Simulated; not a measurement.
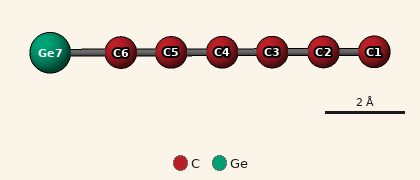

The input geometry (ball-and-stick view, seen on its broad side; atoms are numbered from 1 in the order of the input). Sticks mark near contacts. Bond lengths as drawn: C–C 1.28 to 1.31 Å and C–Ge 1.81 Å.

C₆Ge: geometry relaxation

C₆Ge, computed with RHF/def2-SVP.

Figures and captions count atoms from 1; the log counts them from 0 in places.

### Input file
```yaml
crystal:
  periodic: [false, false, false]
  atoms:
    - { symbol: C, position_ang: [0.0, 0.0, -3.9692218] }
    - { symbol: C, position_ang: [0.0, 0.0, -2.66932307] }
    - { symbol: C, position_ang: [0.0, 0.0, -1.35724001] }
    - { symbol: C, position_ang: [0.0, 0.0, -0.07684381] }
    - { symbol: C, position_ang: [0.0, 0.0, 1.22894915] }
    - { symbol: C, position_ang: [0.0, 0.0, 2.51814322] }
    - { symbol: Ge, position_ang: [0.0, 0.0, 4.32552632] }
basis:
  gaussian: { orbitals: def2-SVP }
hamiltonian:
  xc: hf
relax:
  f_tol: 0.002
  max_steps: 150
```

Run on 4 threads of Arm Neoverse V2, 24 GiB of memory available, shared host.

Launched with:
```bash
dft run input.yaml --threads 4 --pin off --max-ram 10240MiB --backend cpu --events-out ev --progress --plain --runs-dir out
```

### Log
```
The last accepted step is kept in [file] (removed where the run ends without a failure and the disk answers)
Engine: dft, aarch64-unknown-linux-gnu
Functional definition: HF
  exchange = exact_x
  correlation = 0
1331 factors; integrals over basis functions are off by at most 3.5e-4 eV
mean field evaluation 1: about -62631.0067 eV, gradient 3.1e1 eV
mean field evaluation 2: about -62631.1938 eV, gradient 3.0e1 eV
mean field evaluation 4: about -62635.4843 eV, gradient 7.8e0 eV
mean field evaluation 8: about -62635.7975 eV, gradient 1.0e0 eV
mean field evaluation 16: about -62635.8052 eV, gradient 1.4e-5 eV
mean field evaluation 32: about -62635.7439 eV, gradient 7.2e-1 eV
mean field evaluation 64: about -62618.0470 eV, gradient 4.4e1 eV
mean field evaluation 96: about -62629.3140 eV, gradient 2.9e1 eV
mean field evaluation 128: about -62617.5577 eV, gradient 1.6e1 eV
mean field -62635.80521751 eV, -2301.8233856699 hartree, gradient 1.4e-5 eV, S^2 0.000000; 0 other end points of the search recorded, 0 dependent functions left out
the calculation of the forces begins
reference -62635.80521751 eV, -2301.8233856699 hartree; 34, 34 occupied and 82, 82 virtual orbitals, 1331 factors
relax step   1: F+E_penalty+E_count = -62635.80521751 eV  Δ(F+E_penalty+E_count) = +0.000e0 eV  max|allowed force component| = 3.080e0 eV/Å  Δτ_max = 0.0000 Å  (222 SCF iters, accepted)
these checks for a lower state are left out or cut short: starts, cluster_reference, orbital_swaps, neighbouring_geometries, increment
1331 factors; integrals over basis functions are off by at most 3.2e-4 eV
mean field -62635.97938545 eV, -2301.8297862236 hartree, gradient 1.1e-5 eV, S^2 0.000000; 0 other end points of the search recorded, 0 dependent functions left out
the calculation of the forces begins
reference -62635.97938545 eV, -2301.8297862236 hartree; 34, 34 occupied and 82, 82 virtual orbitals, 1331 factors
relax step   2: F+E_penalty+E_count = -62635.97938545 eV  Δ(F+E_penalty+E_count) = -1.742e-1 eV  max|allowed force component| = 5.820e-1 eV/Å  Δτ_max = 0.0713 Å  (65 SCF iters, accepted)
these checks for a lower state are left out or cut short: starts, cluster_reference, orbital_swaps, neighbouring_geometries, increment
1331 factors; integrals over basis functions are off by at most 3.3e-4 eV
mean field -62635.98327417 eV, -2301.8299291315 hartree, gradient 2.7e-5 eV, S^2 0.000000; 0 other end points of the search recorded, 0 dependent functions left out
the calculation of the forces begins
reference -62635.98327417 eV, -2301.8299291315 hartree; 34, 34 occupied and 82, 82 virtual orbitals, 1331 factors
relax step   3: F+E_penalty+E_count = -62635.98327417 eV  Δ(F+E_penalty+E_count) = -3.889e-3 eV  max|allowed force component| = 8.677e-2 eV/Å  Δτ_max = 0.0064 Å  (62 SCF iters, accepted)
these checks for a lower state are left out or cut short: starts, cluster_reference, orbital_swaps, neighbouring_geometries, increment
1331 factors; integrals over basis functions are off by at most 3.3e-4 eV
mean field evaluation 160: about -62635.9834 eV, gradient 1.1e-5 eV
mean field -62635.98336351 eV, -2301.8299324144 hartree, gradient 2.7e-5 eV, S^2 0.000000; 0 other end points of the search recorded, 0 dependent functions left out
the calculation of the forces begins
reference -62635.98336351 eV, -2301.8299324144 hartree; 34, 34 occupied and 82, 82 virtual orbitals, 1331 factors
relax step   4: F+E_penalty+E_count = -62635.98336351 eV  Δ(F+E_penalty+E_count) = -8.933e-5 eV  max|allowed force component| = 1.907e-2 eV/Å  Δτ_max = 0.0015 Å  (65 SCF iters, accepted)
these checks for a lower state are left out or cut short: starts, cluster_reference, orbital_swaps, neighbouring_geometries, increment
1331 factors; integrals over basis functions are off by at most 3.3e-4 eV
mean field -62635.98336741 eV, -2301.8299325578 hartree, gradient 1.3e-5 eV, S^2 0.000000; 0 other end points of the search recorded, 0 dependent functions left out
the calculation of the forces begins
reference -62635.98336741 eV, -2301.8299325578 hartree; 34, 34 occupied and 82, 82 virtual orbitals, 1331 factors
relax step   5: F+E_penalty+E_count = -62635.98336741 eV  Δ(F+E_penalty+E_count) = -3.900e-6 eV  max|allowed force component| = 5.223e-3 eV/Å  Δτ_max = 0.0003 Å  (51 SCF iters, accepted)
these checks for a lower state are left out or cut short: starts, cluster_reference, orbital_swaps, neighbouring_geometries, increment
1331 factors; integrals over basis functions are off by at most 3.3e-4 eV
mean field -62635.98336772 eV, -2301.8299325694 hartree, gradient 3.6e-5 eV, S^2 0.000000; 0 other end points of the search recorded, 0 dependent functions left out
the calculation of the forces begins
reference -62635.98336772 eV, -2301.8299325694 hartree; 34, 34 occupied and 82, 82 virtual orbitals, 1331 factors
relax step   6: F+E_penalty+E_count = -62635.98336772 eV  Δ(F+E_penalty+E_count) = -3.168e-7 eV  max|allowed force component| = 1.383e-4 eV/Å  Δτ_max = 0.0001 Å  (48 SCF iters, accepted)
1331 factors; integrals over basis functions are off by at most 3.3e-4 eV
mean field evaluation 192: about -62608.3129 eV, gradient 4.7e1 eV
mean field evaluation 224: about -62620.3147 eV, gradient 2.0e1 eV
mean field evaluation 256: about -62626.4508 eV, gradient 5.3e0 eV
mean field evaluation 288: about -62618.8891 eV, gradient 1.4e1 eV
```

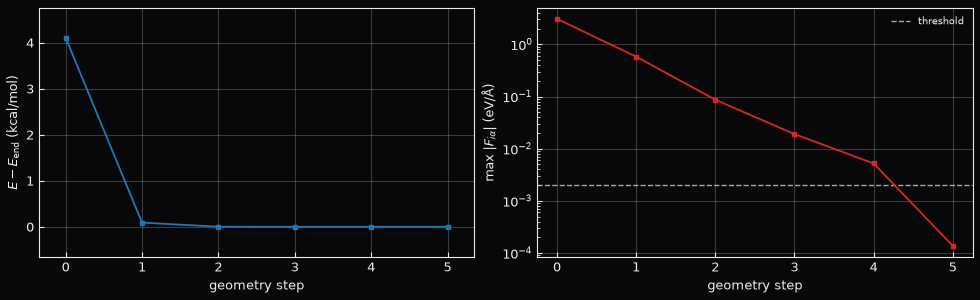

Progress of the relaxation, step by step (the first geometry is step 0 here and step 1 in the log).

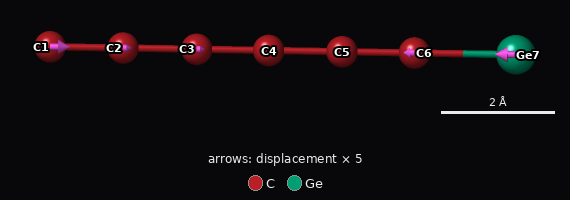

The starting structure with the displacements as pink arrows, magnified 5 times (ball-and-stick view, seen at an oblique angle). The two geometries are laid on each other by the best rigid fit. The energy falls by 4.11 kcal/mol in 5 geometry steps. The largest force component goes from 3.1 to 0.00014 eV/Å. Ge7 moves most after the best rigid fit: 0.076 Å. Largest moves by element: Ge 0.076 Å, C 0.072 Å. Among the contacts that change: C1–C2 1.300 → 1.259 Å, C6–Ge7 1.807 → 1.771 Å, C3–C4 1.280 → 1.246 Å, C5–C6 1.289 → 1.257 Å. (Atoms are counted from 1 in the order of the input.)

```
mean field -62635.98336772 eV, -2301.8299325694 hartree, gradient 3.6e-5 eV, S^2 0.000000; 1 other end points of the search recorded, 0 dependent functions left out
the calculation of the forces begins
reference -62635.98336772 eV, -2301.8299325694 hartree; 34, 34 occupied and 82, 82 virtual orbitals, 1331 factors
Total energy: -62635.98336772 eV, -2301.8299325694 hartree
Atom 0 at     0.000000    -0.000000    -3.897650 Å, force     0.000000    -0.000000    -0.000050 eV/Å
Atom 1 at     0.000000    -0.000000    -2.639150 Å, force    -0.000000     0.000000     0.000110 eV/Å
Atom 2 at    -0.000000     0.000000    -1.329395 Å, force     0.000000    -0.000000     0.000003 eV/Å
Atom 3 at    -0.000000     0.000000    -0.083110 Å, force    -0.000000     0.000000    -0.000138 eV/Å
Atom 4 at    -0.000000     0.000000     1.221561 Å, force     0.000000    -0.000000    -0.000015 eV/Å
Atom 5 at     0.000000     0.000000     2.478574 Å, force    -0.000000     0.000000     0.000051 eV/Å
Atom 6 at     0.000000    -0.000000     4.249159 Å, force     0.000000     0.000000     0.000039 eV/Å
Dipole moment:     0.000000     0.000000     2.439703 e Å
```

### Trajectory as extended XYZ (Å, eV, eV/Å), 6 frames, from step=1 to step=6
```
7
Properties=species:S:1:pos:R:3:forces:R:3 step=1 energy=-62635.80522
C     0.0000    0.0000   -3.9692    0.0000   0.0000   3.0795
C     0.0000    0.0000   -2.6693    0.0000   0.0000  -2.3825
C     0.0000    0.0000   -1.3572    0.0000   0.0000   1.8990
C     0.0000    0.0000   -0.0768    0.0000   0.0000  -2.0102
C     0.0000    0.0000    1.2289    0.0000   0.0000   1.7901
C     0.0000    0.0000    2.5181    0.0000   0.0000  -1.0337
Ge    0.0000    0.0000    4.3255    0.0000   0.0000  -1.3423
7
Properties=species:S:1:pos:R:3:forces:R:3 step=2 energy=-62635.97938
C     0.0000    0.0000   -3.8986    0.0000   0.0000   0.2620
C     0.0000    0.0000   -2.6364    0.0000   0.0000  -0.5756
C     0.0000    0.0000   -1.3325    0.0000   0.0000   0.5820
C     0.0000    0.0000   -0.0820    0.0000   0.0000  -0.5701
C     0.0000    0.0000    1.2171    0.0000   0.0000   0.5596
C     0.0000    0.0000    2.4782    0.0000   0.0000  -0.0262
Ge    0.0000    0.0000    4.2542    0.0000   0.0000  -0.2316
7
Properties=species:S:1:pos:R:3:forces:R:3 step=3 energy=-62635.98327
C     0.0000    0.0000   -3.8964    0.0000   0.0000  -0.0282
C     0.0000    0.0000   -2.6381    0.0000   0.0000  -0.0386
C     0.0000    0.0000   -1.3295    0.0000   0.0000   0.0868
C     0.0000    0.0000   -0.0828    0.0000   0.0000  -0.0806
C     0.0000    0.0000    1.2208    0.0000   0.0000   0.0692
C     0.0000    0.0000    2.4782    0.0000   0.0000  -0.0372
Ge    0.0000    0.0000    4.2477    0.0000   0.0000   0.0286
7
Properties=species:S:1:pos:R:3:forces:R:3 step=4 energy=-62635.98336
C     0.0000    0.0000   -3.8979    0.0000   0.0000   0.0017
C     0.0000    0.0000   -2.6394    0.0000   0.0000   0.0114
C     0.0000    0.0000   -1.3294    0.0000   0.0000  -0.0067
C     0.0000    0.0000   -0.0831    0.0000   0.0000   0.0059
C     0.0000    0.0000    1.2217    0.0000   0.0000  -0.0031
C     0.0000    0.0000    2.4789    0.0000   0.0000  -0.0191
Ge    0.0000    0.0000    4.2492    0.0000   0.0000   0.0098
7
Properties=species:S:1:pos:R:3:forces:R:3 step=5 energy=-62635.98337
C     0.0000    0.0000   -3.8976    0.0000   0.0000   0.0003
C     0.0000    0.0000   -2.6391    0.0000   0.0000  -0.0052
C     0.0000    0.0000   -1.3294    0.0000   0.0000   0.0038
C     0.0000    0.0000   -0.0831    0.0000   0.0000  -0.0025
C     0.0000    0.0000    1.2215    0.0000   0.0000   0.0023
C     0.0000    0.0000    2.4785    0.0000   0.0000   0.0025
Ge    0.0000    0.0000    4.2491    0.0000   0.0000  -0.0012
7
Properties=species:S:1:pos:R:3:forces:R:3 step=6 energy=-62635.98337
C     0.0000    0.0000   -3.8977    0.0000   0.0000  -0.0001
C     0.0000    0.0000   -2.6391    0.0000   0.0000   0.0001
C     0.0000    0.0000   -1.3294    0.0000   0.0000   0.0000
C     0.0000    0.0000   -0.0831    0.0000   0.0000  -0.0001
C     0.0000    0.0000    1.2216    0.0000   0.0000   0.0000
C     0.0000    0.0000    2.4786    0.0000   0.0000   0.0001
Ge    0.0000    0.0000    4.2492    0.0000   0.0000   0.0000
```

### Results in brief

| quantity | value |
| --- | --- |
| outcome | converged |
| total energy | −62635.9834 eV |
| SCF solution under orbital rotations | stable |
| largest force (length of the vector) at the end | under 0.001 eV/Å |
| wall time | 9.1 s (CPU time 33 s) |
| peak memory | 0.38 GiB |
